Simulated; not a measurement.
# S on the Si site in Si: how the atoms around it move

S on the Si site in Si, a crystal with space group Fd3̄m: charge state +1, in a supercell of 64 atoms whose total spin moment was set to 1 μB. The atoms were relaxed with r²SCAN.

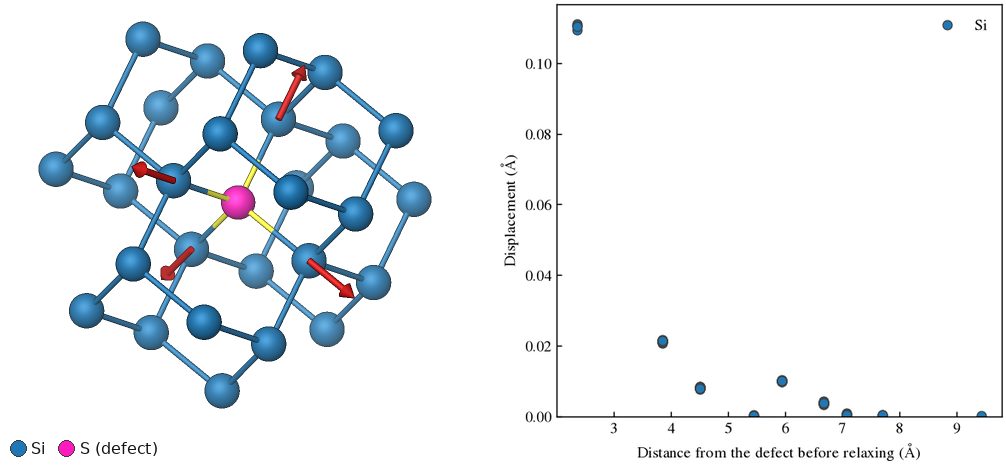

Left: the surroundings of the defect before relaxing, with arrows 14 times as long as the displacements. Right: how far each other atom moves.

The nearest neighbours of the S atom are four Si. Their distance from it grows from 2.36 to 2.47 Å on average. The largest displacement of another atom is 0.11 Å; beyond 5.4 Å, half the shortest distance between a defect and its periodic image, no atom moves by more than 0.02 Å.

Cost of the run (relaxation of atoms, r2SCAN, spin-polarised, Si63S, 64 atoms, charge +1, k-mesh 1×1×1, cutoff 500 eV): 2.2 min of wall time on 4 threads of Arm Neoverse V1, shared host.
